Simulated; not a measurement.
Pt: single-point calculation

The run: single-point calculation of Pt (1 atom in the cell). Method and program: DFT HSE06, scalar-relativistic, plane waves, PAW, no spin polarisation (unnamed code).

The structure was built on a prototype by a generator; it need not be a known phase. It belongs to a series of runs on one base structure; here: volume 14.873 Å³/atom. Figures and captions count atoms from 1; the log counts them from 0 in places.

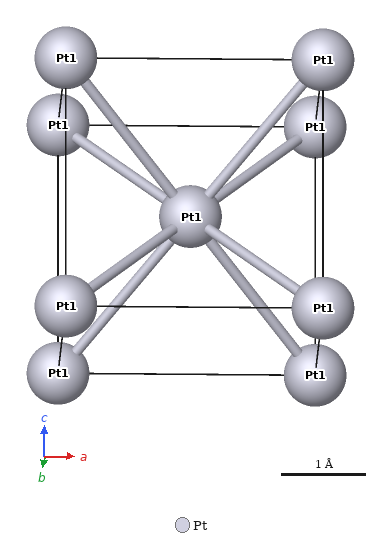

*The structure (ball-and-stick view of the cell 2 times as large as that of the calculation, set on its symmetry axes, seen at an oblique angle; atoms are numbered from 1 in the order of the input).*

Near neighbours in the crystal (not all of them lie inside the picture): Pt has 8 Pt at 2.68 Å.

### Input
```yaml
crystal:
  lattice:
    - [-1.5492061388, 1.5492061388, 1.5492061388]
    - [1.5492061388, -1.5492061388, 1.5492061388]
    - [1.5492061388, 1.5492061388, -1.5492061388]
  atoms:
    - { symbol: Pt, position: [0.0, 0.0, 0.0] }
basis:
  ecutwfc: 600
  ecutrho_ratio: 5
kpoints:
  mp_grid: { grid: [10, 10, 10] }
hamiltonian:
  xc: hse06
scf:
  occupations: { method: gaussian, width: 0.05 }
output:
  forces: true
  stress: true
  eigenvalues: true
```

### Output
```
Warning: output.stress: scf.convergence.dr2_threshold = 1e-7 eV (the SCF's general default) is looser than the 1e-10 eV advised for a printed stress (1e-10 eV for each atom of the cell: 1). What an SCF threshold leaves in a stress goes as its square root, and in the free energy as the threshold itself, and one threshold admits the most on a small cell: of the crystals measured, under no hybrid functional and no lock of the moments, on runs that ended without the residual-converged pass, on stresses that held no estimate of that error, the worst erred by over 100 MPa in a component at 1e-7 eV an atom and by under 5 at 1e-10. Set scf.convergence.dr2_threshold to 1e-10 eV or tighter. The threshold is an SCF's pass mark: one that does not reach it within its budget of iterations ends unconverged, or closes short of it on a stop that the run arms, and scf.convergence.dr2_threshold's page says what that costs each kind of run
Warning: output.stress: scf.exx.energy_threshold = 1e-6 eV is looser than the 1e-8 eV advised for a stress under a hybrid functional (1e-8 eV for each atom of the cell: 1). Every SCF of the exchange loop can meet its threshold on dr2 while the loop round them stops early: no threshold on dr2 bounds what that leaves in the stress. Set scf.exx.energy_threshold to 1e-8 eV or tighter. The threshold is the loop's pass mark: a loop that does not reach it within its budget of cycles ends unconverged, and scf.exx.energy_threshold's page has the law
Engine: dft, x86_64-unknown-linux-gnu
Pseudopotentials: kind: paw
Pseudopotential: Pt, paw, valence charge 18, recommended cutoff 420 eV (normal), Pt.paw
Functional definition: HSE06
  parameter a = 0.25
  parameter omega = 0.11/bohr
  exchange = pbe_x - a*pbe_x_sr(omega) + a*exact_x_sr(omega)
  correlation = pbe_c
Crystal: 1 atoms, lattice volume = 14.873 Å³
Basis set: ecut = 600 eV, 531 PW (Γ), exchange–correlation on 48×48×48 points (8 copies of the dense FFT grid, shifted against one another)
Bands: 13, of which v1, the nominal top of the filled ones, is band 9 counted from 1 (8 counted from 0)
Symmetry: 48 space group operations
Space group: Im-3m (ITA 229), of the structure as read, at distance tolerance 2.5e-5 Å
k-points: 47 of 1000
Non-local potential: Pt, projectors of the file, l = 0: 3, l = 1: 2, l = 2: 2, l = 3: 1
PAW form: soft (Blöchl's): semilocal exchange-correlation on the pseudo side does not see the compensation charge
PAW frozen core: Pt, regenerated for the run's functional, and the local potential with it (the file was generated under x = pbe(κ = 0.804, μ = 0.2195149727645171), c = pbe(β = 0.06672455060314922))
PAW one-centre angular grid: Pt, 590 points (default); XC on 64 Gauss nodes
Initial density: superposition of atomic densities (neutral atoms: chi_scale 0, normalization atom), corrected by the library's trained network
Initial wavefunctions: pseudopotential atomic-orbital guess
Functional: x = pbe(κ = 0.804, μ = 0.2195149727645171), c = pbe(β = 0.06672455060314922), warm-up for x = pbe(κ = 0.804, μ = 0.2195149727645171) + 0.25 (exact − pbe) at short range (hse, ω = 0.20786987370883472 Å⁻¹), c = pbe(β = 0.06672455060314922); HSE06 as pw.x's `hse` composes it (authors' and Libxc's form: `xc: wpbeh`)
SCF iter   1: F=—  HF=-12522.880050 eV  |F-HF|=—  |Δ(HF+E_count)|=         —  Δρ=6.48e-3  dr2=3.18e-3  ethr=1.77e-3  ⟨swp⟩=7.0  Hψ=2580  notcnv=0
preconditioner: auto → none  [insulator: Δε(μ)=0.140 eV  Ē_g=14.308 eV  σ=0.050 eV  W_gap=0.77  n_scr=0 (ndim 8)  ℏωp=30.4 eV  f_vac=0.000  D(μ)=0.47/eV (n_scr^D=0)]
iter 2 solved again at ethr=1.23e-6 eV; its pass at ethr=1.76e-5 eV (dr2=2.21e-4 eV) is discarded
SCF iter   2: F=—  HF=-12522.879675 eV  |F-HF|=—  |Δ(HF+E_count)|=   3.74e-4  Δρ=2.26e-3  dr2=2.19e-4  ethr=1.23e-6  ⟨swp⟩=2.0  Hψ=2616  notcnv=0
SCF iter   3: F=—  HF=-12522.879742 eV  |F-HF|=—  |Δ(HF+E_count)|=   6.71e-5  Δρ=1.19e-3  dr2=4.08e-5  ethr=1.22e-6  ⟨swp⟩=2.5  Hψ=1078  notcnv=0
SCF iter   4: F=—  HF=-12522.879786 eV  |F-HF|=—  |Δ(HF+E_count)|=   4.39e-5  Δρ=3.26e-4  dr2=3.05e-6  ethr=2.27e-7  ⟨swp⟩=2.9  Hψ=1147  notcnv=0
SCF iter   5: F=—  HF=-12522.879790 eV  |F-HF|=—  |Δ(HF+E_count)|=   3.86e-6  Δρ=4.20e-5  dr2=5.58e-8  ethr=1.69e-8  ⟨swp⟩=3.0  Hψ=1193  notcnv=0
SCF iter   6: F=-12522.879790 eV  HF=-12522.879790 eV  |F-HF|=3.27e-10  |Δ(HF+E_count)|=   6.25e-8  Δρ=2.93e-6  dr2=2.66e-10  ethr=3.10e-10  ⟨swp⟩=3.0  Hψ=1255  notcnv=0
SCF 1 converged in 6 iterations: F = -12522.879790 eV  dr2 = 2.66e-10
  greatest PAW one-centre occupation: 1.000 electrons in one spin orbital (limit 2), on the Pt atom at site 0 (counted from 0), in its partial waves of l = 0
Initial density: handed on by an earlier stage of this run
Initial wavefunctions: those handed on with the density
Functional: x = pbe(κ = 0.804, μ = 0.2195149727645171) + 0.25 (exact − pbe) at short range (hse, ω = 0.20786987370883472 Å⁻¹), c = pbe(β = 0.06672455060314922); HSE06 as pw.x's `hse` composes it (authors' and Libxc's form: `xc: wpbeh`)
Exchange kernel: α = 0.2500, screened, ω = 0.2079 Å⁻¹, Wigner–Seitz truncation, v(0) = 1046.8979 eV·Å³, q-mesh 10×10×10, nearest image of the exchange supercell L = 26.83 Å, pair-density grid 12×12×12, without the augmentation charges, whose exchange is taken in its separable form by FFT convolution over the k-point mesh (sized by the pseudopotential files, 18×18×18 at the most), smooth part of the exact exchange by density-matrix convolution
Frozen-core exchange: fock
iter 1 solved again at ethr=5.21e-5 eV; its pass at ethr=1.00e-1 eV (dr2=9.38e-3 eV) is discarded
SCF iter   1: F=—  HF=-12525.088293 eV  |F-HF|=—  |Δ(HF+E_count)|=         —  Δρ=1.06e-2  dr2=1.04e-2  ethr=5.21e-5  ⟨swp⟩=3.3  Hψ=2598  notcnv=0
preconditioner: auto → none  [insulator: Δε(μ)=0.235 eV  Ē_g=16.020 eV  σ=0.050 eV  W_gap=1.00  n_scr=0 (ndim 8)  ℏωp=30.4 eV  f_vac=0.000  D(μ)=0.00/eV (n_scr^D=0)]
SCF iter   2: F=—  HF=-12525.084724 eV  |F-HF|=—  |Δ(HF+E_count)|=   3.57e-3  Δρ=4.40e-3  dr2=1.36e-3  ethr=5.21e-5  ⟨swp⟩=3.0  Hψ=1418  notcnv=0
SCF iter   3: F=—  HF=-12525.088666 eV  |F-HF|=—  |Δ(HF+E_count)|=   3.94e-3  Δρ=2.89e-3  dr2=5.03e-4  ethr=4.16e-6  ⟨swp⟩=3.1  Hψ=1186  notcnv=0
SCF iter   4: F=—  HF=-12525.088490 eV  |F-HF|=—  |Δ(HF+E_count)|=   1.75e-4  Δρ=8.03e-4  dr2=3.44e-5  ethr=2.54e-6  ⟨swp⟩=2.3  Hψ=1064  notcnv=0
SCF iter   5: F=—  HF=-12525.088550 eV  |F-HF|=—  |Δ(HF+E_count)|=   5.96e-5  Δρ=2.38e-4  dr2=8.50e-6  ethr=1.26e-7  ⟨swp⟩=3.1  Hψ=1239  notcnv=0
SCF iter   6: F=-12525.088547 eV  HF=-12525.088547 eV  |F-HF|=8.78e-9  |Δ(HF+E_count)|=   2.57e-6  Δρ=3.82e-5  dr2=1.53e-6  ethr=3.89e-8  ⟨swp⟩=3.0  Hψ=1384  notcnv=0
SCF 2 stopped early in 6 iterations: F = -12525.088547 eV  dr2 = 1.53e-6
hybrid outer 1: dexx = +4.420e-3 eV, tail = 1.02e-5 eV
Exchange kernel: α = 0.2500, screened, ω = 0.2079 Å⁻¹, Wigner–Seitz truncation, v(0) = 1046.8979 eV·Å³, q-mesh 10×10×10, nearest image of the exchange supercell L = 26.83 Å, pair-density grid 12×12×12, without the augmentation charges, whose exchange is taken in its separable form by FFT convolution over the k-point mesh (sized by the pseudopotential files, 18×18×18 at the most), smooth part of the exact exchange by density-matrix convolution
Frozen-core exchange: fock
SCF iter   1: F=—  HF=-12525.088559 eV  |F-HF|=—  |Δ(HF+E_count)|=         —  Δρ=1.12e-4  dr2=5.51e-7  ethr=2.84e-7  ⟨swp⟩=3.6  Hψ=1616  notcnv=0
preconditioner: auto → none  [insulator: Δε(μ)=0.183 eV  Ē_g=16.001 eV  σ=0.050 eV  W_gap=0.99  n_scr=0 (ndim 8)  ℏωp=30.4 eV  f_vac=0.000  D(μ)=0.01/eV (n_scr^D=0)]
SCF iter   2: F=—  HF=-12525.088559 eV  |F-HF|=—  |Δ(HF+E_count)|=   1.76e-7  Δρ=3.38e-5  dr2=2.74e-8  ethr=2.38e-9  ⟨swp⟩=3.0  Hψ=1258  notcnv=0
SCF iter   3: F=-12525.088559 eV  HF=-12525.088559 eV  |F-HF|=1.73e-9  |Δ(HF+E_count)|=   1.07e-9  Δρ=4.35e-6  dr2=7.25e-9  ethr=1.27e-10  ⟨swp⟩=3.0  Hψ=1136  notcnv=0
SCF 3 converged in 3 iterations: F = -12525.088559 eV  dr2 = 7.25e-9
  Residual-converged pass: ⟨swp⟩=3.0  Hψ=1372  notcnv=0  max |occ|·‖R‖ = 2.4e-6 eV (tolerance 2.4e-6 eV)  dr2=7.30e-9  dr2_onsite=3.57e-10  max |Δocc| = 1.0e-11
```

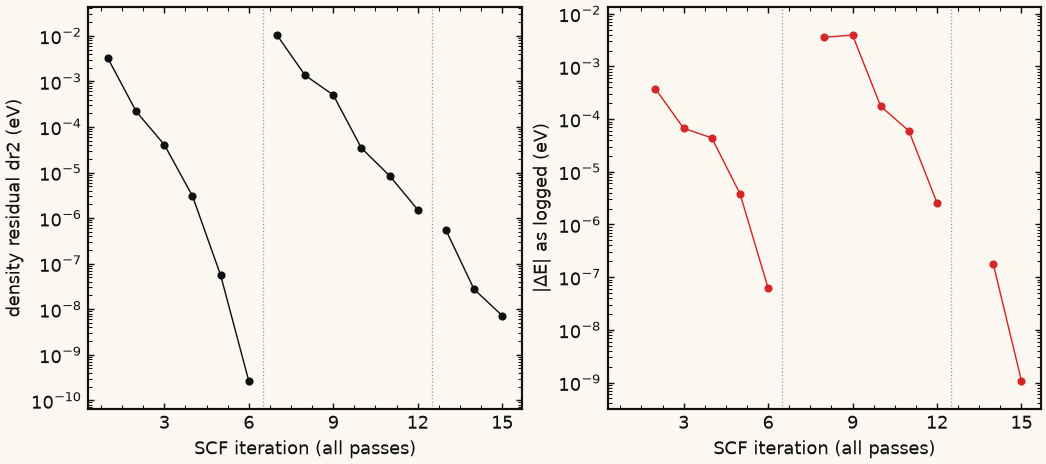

*Convergence of the self-consistent field: density residual dr2 and size of the energy change against the SCF iteration. The run starts with a semilocal functional; after that each stretch between dotted lines is one SCF of the hybrid functional between two exact rebuilds of the exchange operator by the outer loop. Early passes are stopped at a loose threshold.*

The passes take 6, 6 and 3 iterations.

```
hybrid outer 2: dexx = +1.478e-7 eV, tail = 2.43e-8 eV, Δε = 9.47e-4 eV (about 4.35e-5 eV left of the loop's levels)
hybrid SCF converged: 2 outer / 9 inner (+6 warm-up), last move |dexx| = 1.48e-7 eV, tail = 2.43e-8 eV
Stability not checked: this state was not tested for a lower state beside it, because the functional holds exact exchange (a hybrid, or Hartree-Fock), whose exchange loop this test does not read (fock_operator; see scf.lower_state_search)
Free energy (F): -12525.088559 eV
Frozen-core exchange: fock
Harris-Foulkes:  -12525.088559 eV  (|F-HF|=1.73e-9)
Internal energy: -12525.088541 eV  (E = F + TS)
E sigma→0 (E₀):  -12525.088550 eV
Entropy (-TS):   -0.000018 eV (-0.018 meV/atom)
Fermi energy:    23.289158 eV
--- Per-component energies (eV) ---
  E_band       = -162.624394
  E_kinetic    = 639.843794
  E_local      = -1444.656139  (includes V_loc(G=0)·N_el)
  E_nonlocal   = 201.661177
  E_hartree    = 538.455136
  E_xc         = -208.792192
  E_vxc        = -239.955262  (∫ρ·V_xc dr)
  E_exx        = -63.860379  (= α·E_x^exact, valence–valence)
  E_paw        = -9445.794448  (= ΣΔE_a)
  E_vpaw       = -268.705949  (= ΣTr[D̂ρ^β])
  E_aug_tail   = 0.000047  (compensation charges beyond the density's cutoff)
  E_ewald      = -2739.917745
  E_core_change = -2.027793  (= ΣΔE_core)
  E_smearing   = -0.000018  (= −TS)
  E_closure    = 0.000001  (closes the sum)
  Σ components = -12525.088559   (vs F -12525.088559, Δ=0.00e0)
--- Forces (eV/Å), atoms counted from 1 ---
  atom   1  Pt     0.00000000     0.00000000    -0.00000000
  max |Σ_I F_I| component: 2.47e-31 eV/Å
--- Stress (GPa, compression-positive) ---
        7.994162      -0.000000       0.000000
       -0.000000       7.994162       0.000000
        0.000000       0.000000       7.994162
  P = ⅓ Tr σ = 7.9942 GPa (79.942 kbar)
--- Band table (eV; the first three rows and the last of 47) ---
  k-point 0: bands = ["-79.4516", "-32.0730", "-32.0730", "-32.0730", "12.1345", "18.6377", "18.6377", "18.6377", "21.2396", "21.2396", "41.3435", "41.3435", "41.3435"]
  k-point 1: bands = ["-79.4470", "-32.1337", "-32.0946", "-32.0740", "12.6140", "18.4479", "18.6400", "19.0543", "21.0240", "21.2610", "41.5334", "41.7348", "42.0138"]
  k-point 2: bands = ["-79.4351", "-32.2916", "-32.1512", "-32.0766", "13.8549", "17.9795", "18.6298", "20.2481", "20.7886", "21.3412", "41.1209", "41.2108", "43.8794"]
  k-point 46: bands = ["-79.3655", "-32.5497", "-32.5497", "-32.5497", "15.2898", "15.2898", "23.7871", "23.7871", "23.7871", "31.8671", "31.8671", "31.8671", "38.5706"]
```

### Key numbers

- outcome: converged
- space group (tolerance 0.01 Å): Im-3m (229)
- electrons treated: 18
- free energy: −12525.0886 eV
- Fermi energy: 23.289 eV
- gap on the k-point mesh: none (metallic)
- pressure: 7.99 GPa
- largest force (length of the vector): under 0.001 eV/Å
- hardware: 4 threads of an x86-64 CPU, shared host
- wall time: 18 s (CPU time 58 s)
- peak memory: 2.2 GiB

### Remarks

Warnings of the run: the exchange loop's threshold is looser than advised for the stress; the SCF threshold is looser than advised for the printed stress. Spin–orbit coupling is left out, which matters for Pt. The cell is under a pressure of 8.0 GPa at this level, so it is not at its equilibrium volume.
